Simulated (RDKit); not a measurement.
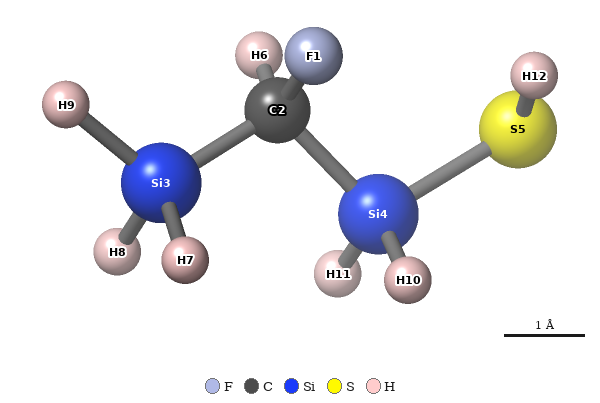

Fig. 1: The structure (ball-and-stick view, seen at a tilt; atoms are numbered from 1 in the order of the input). Bond lengths as drawn: C–F 1.33 Å, C–H 1.08 Å, C–Si 1.81 to 1.89 Å, H–S 1.37 Å, H–Si 1.43 to 1.66 Å and S–Si 2.18 Å.

## Run report: CH$_{7}$FSSi$_{2}$, property calculation

- system: CH$_{7}$FSSi$_{2}$
- method: EHT (RDKit 2026.09.1)

A bond length was changed on purpose from its optimised value.

The input (run.py)
```python
# eht eht with RDKit
import json
import numpy as np
from rdkit import Chem
from rdkit.Chem import AllChem
from rdkit.Chem import rdDetermineBonds
from rdkit.Chem import rdEHTTools

molecule = Chem.MolFromXYZFile("mol.xyz")
symbols = [a.GetSymbol() for a in molecule.GetAtoms()]
start = molecule.GetConformer().GetPositions().copy()

ok, res = rdEHTTools.RunMol(molecule, keepOverlapAndHamiltonianMatrices=True)
if not ok:
    raise RuntimeError("the extended Hueckel run failed")
eps = np.array(res.GetOrbitalEnergies())
nel = res.numElectrons
homo = (nel + 1) // 2 - 1
print(f"{res.numOrbitals} orbitals, {nel} valence electrons, sum of one-electron energies {res.totalEnergy:.4f} eV")
for i in range(max(0, homo - 8), min(len(eps), homo + 6)):
    print(f"{i + 1:4d} {eps[i]:10.4f} eV", "(HOMO)" if i == homo else "(LUMO)" if i == homo + 1 else "")
q = np.array(res.GetAtomicCharges())
print("Mulliken charges:", " ".join(f"{a}{i + 1}={c:+.3f}" for i, (a, c) in enumerate(zip(symbols, q))))
op = res.GetReducedOverlapPopulationMatrix()
pairs = [(k, i, op[i * (i + 1) // 2 + k]) for i in range(len(symbols)) for k in range(i) if abs(op[i * (i + 1) // 2 + k]) > 0.1]
print("reduced overlap populations above 0.1")
for k, i, p in pairs:
    print(f"  {symbols[k]}{k + 1}-{symbols[i]}{i + 1} {p:7.3f}")
json.dump(dict(symbols=symbols, start=start.tolist(), energy=res.totalEnergy * 23.060548, homo=eps[homo], lumo=eps[homo + 1] if homo + 1 < len(eps) else None, orbital_energies=eps.round(4).tolist(), charges_mulliken=q.tolist(), bond_orders=[[k + 1, i + 1, round(p, 4)] for k, i, p in pairs], nel=nel), open("results.json", "w"))
```

File mol.xyz
```
12

F     -0.917400     1.181000     0.880300
C     -0.702200     0.028400     0.261300
Si     0.104000    -1.092800     1.436800
Si     0.551500     0.300400    -1.129600
S     -0.409600     1.601500    -2.594900
H     -1.652800    -0.364100    -0.080500
H      1.447600    -0.539200     1.962200
H      0.461800    -2.398300     0.823700
H     -0.812296    -1.371682     2.791387
H      1.754200     0.920400    -0.668600
H      0.780900    -0.980300    -1.809900
H     -0.612200     2.634100    -1.714900
```

Command:
```bash
python run.py
```

The program's output
```
27 orbitals, 32 valence electrons, sum of one-electron energies -574.3928 eV
   8   -17.3996 eV
   9   -15.1275 eV
  10   -14.8699 eV
  11   -14.7499 eV
  12   -14.0466 eV
  13   -13.6104 eV
  14   -12.5758 eV
  15   -11.4854 eV
  16   -10.8379 eV (HOMO)
  17    -0.5302 eV (LUMO)
  18     1.3792 eV
  19     2.5421 eV
  20     4.4087 eV
  21     6.0039 eV
Mulliken charges: F1=-0.584 C2=-0.089 Si3=+1.099 Si4=+1.085 S5=-0.236 H6=+0.024 H7=-0.261 H8=-0.239 H9=-0.295 H10=-0.224 H11=-0.242 H12=-0.039
reduced overlap populations above 0.1
  F1-C2   0.444
  C2-Si3   0.699
  C2-Si4   0.650
  Si4-S5   0.696
  C2-H6   0.797
  Si3-H7   0.707
  Si3-H8   0.735
  Si3-H9   0.644
  Si4-H10   0.752
  Si4-H11   0.743
  S5-H12   0.702
```

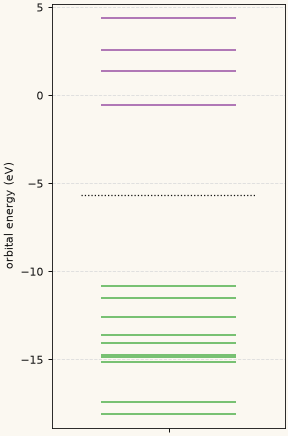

Fig. 2: Orbital energies near the frontier; the dotted line parts filled from empty levels, and levels within 0.02 eV of each other stand side by side. Highest filled −10.84 eV, lowest empty −0.53 eV, 10.31 eV apart.

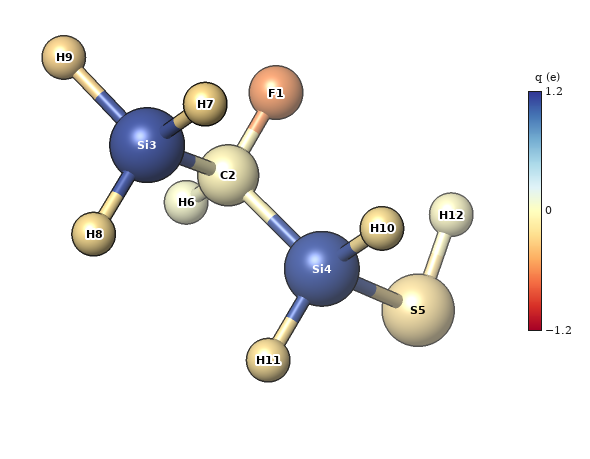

Fig. 3: Mulliken charges, as the colour of each atom (ball-and-stick view, seen at a tilt; atoms are numbered from 1 in the order of the input). By element: F −0.58, C −0.09, Si +1.09 to +1.10, S −0.24 and H −0.29 to +0.02 e.

Key numbers

| quantity | value |
| --- | --- |
| outcome | converged |
| total energy | −21.108544 hartree |
| HOMO | −10.84 eV |
| LUMO | −0.53 eV |
| hardware | 1 thread of Intel Xeon (Granite Rapids), 192 GiB of memory available, shared host |
| peak memory | 0.071 GiB |

Time and hardware: the RDKit run behind this (12 atoms in its input) took 0.12 s of wall time on one thread of Intel Xeon 6975P-C (Granite Rapids). The machine was shared with other jobs, which can slow a run.
